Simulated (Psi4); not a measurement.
## CuH$_{2}$ (charge −1): property calculation

The run: property calculation of CuH$_{2}$, charge −1. Method and program: B3LYP5/aug-cc-pwCVTZ, RKS (Psi4 1.11).

The geometry comes from this level: GFN2-xTB.

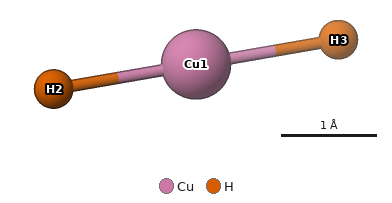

*The structure as given in the input (ball-and-stick view, seen at an oblique angle; atoms are numbered from 1 in the order of the input). Sticks mark near contacts.*

Bond lengths as drawn: Cu–H 1.55 Å.

Input (calc.inp)
```
memory 1600 mb

molecule geom {
  -1 1
  Cu     0.000160     0.000090     0.000010
  H     -0.017570    -0.021680     1.552660
  H      0.017410     0.021590    -1.552670
  symmetry c1
}

set reference rks
set d_convergence 0.001
set maxiter 80

result, w = energy('b3lyp5/aug-cc-pwCVTZ', return_wfn=True)
oeprop(w, 'NO_OCCUPATIONS', 'MBIS_CHARGES', 'MULLIKEN_CHARGES', 'WIBERG_LOWDIN_INDICES', 'DIPOLE')
```

Launch command:
```bash
psi4 -i calc.inp -o calc.out -n 1
```

What the program printed
```
Psi4 1.11 release

   => Loading Basis Set <=

    Name: AUG-CC-PWCVTZ
    Role: ORBITAL
    Keyword: BASIS

         ---------------------------------------------------------
                                   SCF
                              RKS Reference
                        1 Threads,   1525 MiB Core
         ---------------------------------------------------------

  ==> Geometry <==

    Molecular point group: c1
    Full point group: Cs

    Geometry (in Angstrom), charge = -1, multiplicity = 1:

       Center              X                  Y                   Z               Mass
    ------------   -----------------  -----------------  -----------------  -----------------
         CU          -0.000008546217     0.000000465552     0.000000000000    62.929597720000
         H            0.026121179138     1.552684446842    -0.000000000000     1.007825032230
         H           -0.025587544816    -1.552713516394     0.000000000000     1.007825032230

  Running in c1 symmetry.

  Rotational constants: A = 113656506.43738  B =      3.46806  C =      3.46806 [cm^-1]
  Rotational constants: A = 3407336343255.47607  B = 103969.78091  C = 103969.77773 [MHz]
  Nuclear repulsion =   19.934691780152878

  Charge       = -1
  Multiplicity = 1
  Electrons    = 32
  Nalpha       = 16
  Nbeta        = 16

  ==> Algorithm <==

  SCF Algorithm Type is DF.
  DIIS enabled.
  MOM disabled.
  Fractional occupation disabled.
  Guess Type is SAD.
  Energy threshold   = 1.00e-06
  Density threshold  = 1.00e-03
  Integral threshold = 1.00e-12

  ==> Primary Basis <==

  Basis Set: AUG-CC-PWCVTZ
    Blend: AUG-CC-PWCVTZ
    Number of shells: 51
    Number of basis functions: 173
    Number of Cartesian functions: 214
    Spherical Harmonics?: true
    Max angular momentum: 4

  ==> DFT Potential <==

   => LibXC <=

    Version 7.1.2

   => Composite Functional: B3LYP5 <=

    B3LYP5 Hyb-GGA Exchange-Correlation Functional

    Deriv               =              1
    GGA                 =           TRUE
    Meta                =          FALSE

    Exchange Hybrid     =           TRUE
    MP2 Hybrid          =          FALSE

   => Exchange Functionals <=

    0.0800   Slater exchange
    0.7200         Becke 88

   => Exact (HF) Exchange <=

    0.2000               HF

   => Correlation Functionals <=

    0.1900   Vosko, Wilk & Nusair (VWN5)
    0.8100   Lee, Yang & Parr

   => LibXC Density Thresholds  <==

    XC_HYB_GGA_XC_B3LYP5:  1.00E-15

   => Molecular Quadrature <=

    Radial Scheme          =       TREUTLER
    Pruning Scheme         =           NONE
    Nuclear Scheme         =       TREUTLER

    Blocking Scheme        =         OCTREE
    BS radius alpha        =              1
    Pruning alpha          =              1
    Radial Points          =             75
    Spherical Points       =            302
    Total Points           =          66832
    Total Blocks           =            568
    Max Points             =            256
    Max Functions          =            173
    Weights Tolerance      =       1.00E-15

   => Loading Basis Set <=

    Name: (AUG-CC-PWCVTZ AUX)
    Role: JKFIT
    Keyword: DF_BASIS_SCF

  ==> Integral Setup <==

  DFHelper Memory: AOs need 0.089 GiB; user supplied 0.843 GiB.
  SCF_SUBTYPE=INCORE selected. In-core MEM_DF algorithm will be used.
  Using in-core AOs.

  ==> MemDFJK: Density-Fitted J/K Matrices <==

    J tasked:                   Yes
    K tasked:                   Yes
    wK tasked:                   No
    Memory [MiB]:               863
    Algorithm:                 Core
    Schwarz Cutoff:           1E-12
    Mask sparsity (%):       0.0000
    Fitting Condition:        1E-10

   => Auxiliary Basis Set <=

  Basis Set: (AUG-CC-PWCVTZ AUX)
    Blend: AUG-CC-PVTZ-JKFIT + DEF2-UNIVERSAL-JKFIT
    Number of shells: 86
    Number of basis functions: 356
    Number of Cartesian functions: 487
    Spherical Harmonics?: true
    Max angular momentum: 6

  Cached 100.0% of DFT collocation blocks in 0.275 [GiB].

  Minimum eigenvalue in the overlap matrix is 1.1081906937E-04.
  Reciprocal condition number of the overlap matrix is 1.6120467961E-05.
    Using symmetric orthogonalization.

  ==> Pre-Iterations <==

  SCF Guess: Superposition of Atomic Densities via on-the-fly atomic UHF (no occupation information).

   -------------------------
    Irrep   Nso     Nmo
   -------------------------
     A        173     173
   -------------------------
    Total     173     173
   -------------------------

  ==> Iterations <==

                           Total Energy        Delta E     RMS |[F,P]|

   @DF-RKS iter SAD: -1639.13117954792096   -1.63913e+03   0.00000e+00
   @DF-RKS iter   1: -1637.83105098751525    1.30013e+00   2.97276e-02 ADIIS/DIIS
   @DF-RKS iter   2: -1592.76673980596229    4.50643e+01   5.74566e-02 ADIIS/DIIS
   @DF-RKS iter   3: -1641.41395110455551   -4.86472e+01   4.75910e-03 ADIIS/DIIS
   @DF-RKS iter   4: -1602.56334831597496    3.88506e+01   3.54034e-02 ADIIS/DIIS
   @DF-RKS iter   5: -1641.70626690535323   -3.91429e+01   1.21515e-03 ADIIS/DIIS
   @DF-RKS iter   6: -1641.71406307360530   -7.79617e-03   6.95247e-04 ADIIS/DIIS
   @DF-RKS iter   7: -1641.71601502638578   -1.95195e-03   1.63159e-04 ADIIS/DIIS
   @DF-RKS iter   8: -1641.71614809381754   -1.33067e-04   1.23795e-05 DIIS
   @DF-RKS iter   9: -1641.71615044374744   -2.34993e-06   3.55300e-06 DIIS
   @DF-RKS iter  10: -1641.71615052889024   -8.51428e-08   6.24958e-07 DIIS
  Energy and wave function converged.

  ==> Post-Iterations <==

   Electrons on quadrature grid:
      Ntotal   =   32.0000013478 ; deviation = 1.348e-06

    Orbital Energies [Eh]
    ---------------------

    Doubly Occupied:

       1A   -322.729237     2A    -38.548669     3A    -33.751935
       4A    -33.748143     5A    -33.748143     6A     -4.059509
       7A     -2.556333     8A     -2.550126     9A     -2.550126
      10A     -0.126318    11A     -0.047463    12A     -0.047463
      13A     -0.042942    14A     -0.042942    15A     -0.030874
      16A     -0.014818

    Virtual:

      17A      0.103702    18A      0.110148    19A      0.112816
      20A      0.112816    21A      0.156768    22A      0.186314
      23A      0.193584    24A      0.193584    25A      0.242726
      26A      0.288013    27A      0.288013    28A      0.289087
      29A      0.301513    30A      0.301513    31A      0.326188
      32A      0.392470    33A      0.392470    34A      0.397445
      35A      0.456985    36A      0.456985    37A      0.458635
      38A      0.496665    39A      0.508712    40A      0.508712
      41A      0.705383    42A      0.709338    43A      0.742853
      44A      0.787665    45A      0.787665    46A      0.802695
      47A      0.802695    48A      0.883586    49A      0.883586
      50A      0.963646    51A      1.041121    52A      1.041121
      53A      1.070065    54A      1.090750    55A      1.090750
      56A      1.139694    57A      1.139694    58A      1.144168
      59A      1.206271    60A      1.206271    61A      1.295913
      62A      1.295913    63A      1.325270    64A      1.456987
      65A      1.576405    66A      1.576405    67A      1.677142
      68A      1.677142    69A      1.807795    70A      1.871053
      71A      1.871053    72A      1.876601    73A      2.215605
      74A      2.215605    75A      2.228797    76A      2.228797
      77A      2.289562    78A      2.289562    79A      2.561214
      80A      2.661899    81A      3.040513    82A      3.141708
      83A      3.696675    84A      3.863148    85A      3.863195
      86A      3.907907    87A      3.907955    88A      3.925819
      89A      3.925819    90A      4.049884    91A      4.049884
      92A      4.118475    93A      4.118475    94A      4.337593
      95A      4.337593    96A      4.355164    97A      4.409805
      98A      4.409810    99A      4.415997   100A      4.577886
     101A      4.598969   102A      4.598969   103A      4.705836
     104A      4.705836   105A      5.095042   106A      5.095042
     107A      5.222201   108A      5.445548   109A      6.219594
     110A      6.219594   111A      6.220546   112A      6.249485
     113A      6.249485   114A      6.262038   115A      6.262039
     116A      6.263871   117A      6.263871   118A      6.293851
     119A      6.293851   120A      6.520357   121A      6.695028
     122A      6.695030   123A      7.910009   124A     11.741930
     125A     11.741930   126A     11.810441   127A     11.810441
     128A     12.018516   129A     12.018516   130A     12.126147
     131A     13.497959   132A     13.497959   133A     14.215232
     134A     14.431840   135A     16.577744   136A     16.577744
     137A     16.578368   138A     16.578373   139A     16.589517
     140A     16.589519   141A     16.711335   142A     16.711335
     143A     16.869701   144A     16.929447   145A     16.929447
     146A     17.001880   147A     17.001880   148A     17.748870
     149A     31.136455   150A     31.136455   151A     31.180631
     152A     31.180631   153A     31.328372   154A     31.328372
     155A     31.433319   156A     40.461171   157A     40.461171
     158A     40.463152   159A     40.463153   160A     40.467018
     161A     40.467019   162A     40.546346   163A     40.546346
     164A     40.749306   165A     44.114776   166A     44.114776
     167A     44.892213   168A     45.411057   169A     45.411058
     170A     45.451956   171A     45.451956   172A     45.907210
     173A     85.632588

    Final Occupation by Irrep:
              A
    DOCC [    16 ]
    NA   [    16 ]
    NB   [    16 ]

  @DF-RKS Final Energy: -1641.71615052889024

   => Energetics <=

    Nuclear Repulsion Energy =             19.9346917801528782
    One-Electron Energy =               -2335.6207185962084623
    Two-Electron Energy =                 728.6837449969929139
    DFT Exchange-Correlation Energy =     -54.7138687098274090
    Empirical Dispersion Energy =           0.0000000000000000
    VV10 Nonlocal Energy =                  0.0000000000000000
    Total Energy =                      -1641.7161505288902390

Computation Completed

Properties will be evaluated at   0.000000,   0.000000,   0.000000 [a0]

Properties computed using the SCF density matrix

 Multipole Moments:

 ------------------------------------------------------------------------------------
     Multipole            Electronic (a.u.)      Nuclear  (a.u.)        Total (a.u.)
 ------------------------------------------------------------------------------------

 L = 1.  Multiply by 2.5417464519 to convert [e a0] to [Debye]
 Dipole X            :         -0.0008928            0.0005401           -0.0003528
 Dipole Y            :          0.0000601           -0.0000294            0.0000307
 Dipole Z            :         -0.0000000           -0.0000000           -0.0000000
 Magnitude           :                                                    0.0003541

 ------------------------------------------------------------------------------------

	total time  =         20 seconds =       0.33 minutes

Properties will be evaluated at   0.000000,   0.000000,   0.000000 [a0]
OEProp: No title given, name of density matrix used for the following properties is 'SCF density'

 Multipole Moments:

 ------------------------------------------------------------------------------------
     Multipole            Electronic (a.u.)      Nuclear  (a.u.)        Total (a.u.)
 ------------------------------------------------------------------------------------

 L = 1.  Multiply by 2.5417464519 to convert [e a0] to [Debye]
 Dipole X            :         -0.0008928            0.0005401           -0.0003528
 Dipole Y            :          0.0000601           -0.0000294            0.0000307
 Dipole Z            :         -0.0000000           -0.0000000           -0.0000000
 Magnitude           :                                                    0.0003541

 ------------------------------------------------------------------------------------
  Mulliken Charges: (a.u.)
   Center  Symbol    Alpha    Beta     Spin     Total
       1    CU    14.63704 14.63704  0.00000 -0.27408
       2     H     0.68148  0.68148  0.00000 -0.36295
       3     H     0.68148  0.68148  0.00000 -0.36296

   Total alpha = 16.00000, Total beta = 16.00000, Total charge = -1.00000

  ==> Computing MBIS Charges <==

  Electron Count from Grid (Expected Number): 32.00000 (32.00000)
  Difference:  0.00000

  MBIS Charges: (a.u.)
   Center  Symbol  Z      Pop.       Charge
      1      CU   29   29.000264   -0.000264
      2       H    1    1.499868   -0.499868
      3       H    1    1.499871   -0.499871

  MBIS Dipoles: [e a0]
   Center  Symbol  Z        X           Y           Z
      1      CU   29    0.000055   -0.000006   -0.000000
      2       H    1    0.000907    0.051619   -0.000000
      3       H    1   -0.000812   -0.051619    0.000000

  MBIS Quadrupoles: [e a0^2]
   Center  Symbol  Z      XX        XY        XZ        YY        YZ        ZZ
      1      CU   29   -11.9776   -0.0148   -0.0000   -12.8659   -0.0000   -11.9773
      2       H    1   -1.9019   -0.0009   -0.0000   -1.9571    0.0000   -1.9018
      3       H    1   -1.9019   -0.0009    0.0000   -1.9571   -0.0000   -1.9019

  MBIS Octupoles: [e a0^3]
   Center  Symbol  Z      XXX       XXY       XXZ       XYY       XYZ       XZZ       YYY       YYZ       YZZ       ZZZ
      1      CU   29   -0.0001   -0.0000   -0.0000    0.0002   -0.0000   -0.0000   -0.0000   -0.0000   -0.0000   -0.0000
      2       H    1   -0.0067   -0.1370   -0.0000   -0.0026   -0.0000   -0.0022   -0.4307   -0.0000   -0.1370   -0.0000
      3       H    1    0.0070    0.1370   -0.0000    0.0026   -0.0000    0.0023    0.4307   -0.0000    0.1370   -0.0000

  MBIS Radial Moments:
   Center  Symbol  Z      [a0^2]      [a0^3]      [a0^4]
      1      CU   29   36.820876   117.901267   585.188984
      2       H    1    5.760768   16.689774   58.631070
      3       H    1    5.760830   16.690035   58.632298

  MBIS Valence Widths: [a0]
   Center  Symbol  Z     Width
      1      CU   29    0.858680
      2       H    1    0.560207
      3       H    1    0.560209

  MBIS Valence Charges: (a.u.)
   Center  Symbol  Z     Charge
      1      CU   29   -2.487510
      2       H    1   -1.499868
      3       H    1   -1.499871

  Wiberg Bond Indices using Orthogonal Lowdin Orbitals:

  Irrep: 1 Size: 3 x 3

                 1                   2                   3

    1     0.00000000000000     1.62481889063055     1.62478909321254
    2     1.62481889063055     0.00000000000000     0.13856821820858
    3     1.62478909321254     0.13856821820858     0.00000000000000

  Atomic Valences:

 #  #
 Irrep: 1
      1:    3.249607983843086
      2:    1.763387108839128
      3:    1.763357311421115

  Natural Orbital Occupations:

  Total Occupations:
  HONO-2 :   14  A    2.000
  HONO-1 :   15  A    2.000
  HONO-0 :   16  A    2.000
  LUNO+0 :   17  A    0.000
  LUNO+1 :   18  A    0.000
  LUNO+2 :   19  A    0.000
  LUNO+3 :   20  A    0.000

    Psi4 run time: 0:00:24.31
```

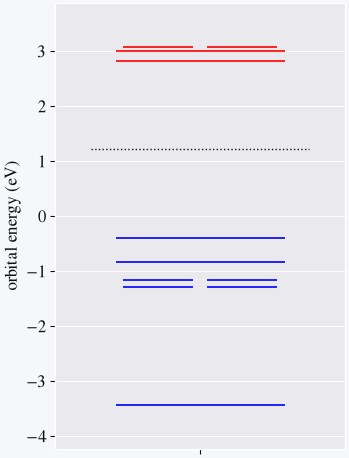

*Orbital energies near the frontier; the dotted line parts filled from empty levels, and levels within 0.02 eV of each other stand side by side.*

Highest filled −0.40 eV, lowest empty 2.82 eV, 3.22 eV apart.

Key numbers

| quantity | value |
| --- | --- |
| outcome | converged |
| total energy | −1641.716151 hartree |
| basis functions | 173 |
| HOMO | −0.40 eV |
| LUMO | 2.82 eV |
| hardware | 1 thread of AMD EPYC (Zen 3), 192 GiB of memory available, shared host |
| wall time | 26 s |
| peak memory | 1.1 GiB |

Notes

Settings noted for this run: d_convergence set to 0.001. These settings are looser than, or depart from, a standard set-up, so the numbers are not reference values for this system.
